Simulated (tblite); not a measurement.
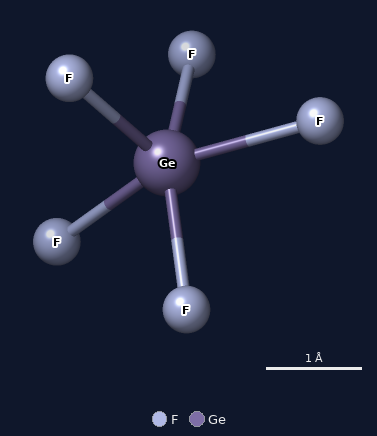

Fig. 1: The structure as given in the input (ball-and-stick view, seen at a tilt). Sticks mark near contacts. Bond lengths as drawn: F–Ge 1.73 to 1.77 Å.

GeF5 (charge −1): saddle-point search

The run: saddle-point search of GeF5, charge −1, SMILES [F][Ge-]([F])([F])([F])[F]. Method and program: GFN2-xTB saddle search (eigenvector following) and harmonic vibrations, gas phase (tblite 0.8.0).

## The input
```
{"job": {"xc": "GFN2-xTB", "basis": "xTB", "kind": "saddle"}, "charge": -1, "multiplicity": 1}
F      1.626687    -0.613161    -0.370062
Ge     0.014893     0.007702     0.025257
F     -1.172284     0.823918     1.052927
F      0.615315     1.615515    -0.416571
F     -0.905954    -0.426535    -1.367566
F     -0.178658    -1.407439     1.076016
```

The first line tells a small driver script what to run in tblite; the rest is the geometry in Å.

Run on 1 CPU thread, shared host.

Run as:
```bash
OMP_NUM_THREADS=1 python <driver script> task.json out
```

## Output
```
step      E/eV     max force
  0    -709.15321   0.0377
  1    -709.15337   0.0000
lowest wavenumbers (cm-1): -48.7 163.3 163.5 222.3 264.0 264.0
```

## Trajectory as extended XYZ (Å, eV, eV/Å), 2 frames, from step=0 to step=1
```
6
Properties=species:S:1:pos:R:3:forces:R:3 step=0 energy=-709.15321
F     1.6267   -0.6132   -0.3701    0.0090   0.0010  -0.0010
Ge    0.0149    0.0077    0.0253    0.0370  -0.0050   0.0050
F    -1.1723    0.8239    1.0529   -0.0240   0.0170   0.0100
F     0.6153    1.6155   -0.4166    0.0020   0.0020   0.0010
F    -0.9060   -0.4265   -1.3676   -0.0200  -0.0100  -0.0050
F    -0.1787   -1.4074    1.0760   -0.0040  -0.0040  -0.0100
6
Properties=species:S:1:pos:R:3:forces:R:3 step=1 energy=-709.15337
F     1.6275   -0.6141   -0.3762    0.0000   0.0000   0.0000
Ge    0.0170    0.0080    0.0254    0.0000   0.0000   0.0000
F    -1.1802    0.8251    1.0457    0.0000   0.0000   0.0000
F     0.6218    1.6167   -0.4087    0.0000   0.0000   0.0000
F    -0.9110   -0.4298   -1.3634    0.0000   0.0000   0.0000
F    -0.1751   -1.4059    1.0771    0.0000   0.0000   0.0000
```

## Summary

| quantity | value |
| --- | --- |
| outcome | converged |
| total energy | −709.1534 eV |
| point group | C4v |
| peak memory | 0.19 GiB |

Run time: the tblite run behind this (6 atoms in its input) took 0.23 s (wall time) on one thread of Arm Neoverse V2. The machine was shared with other jobs.
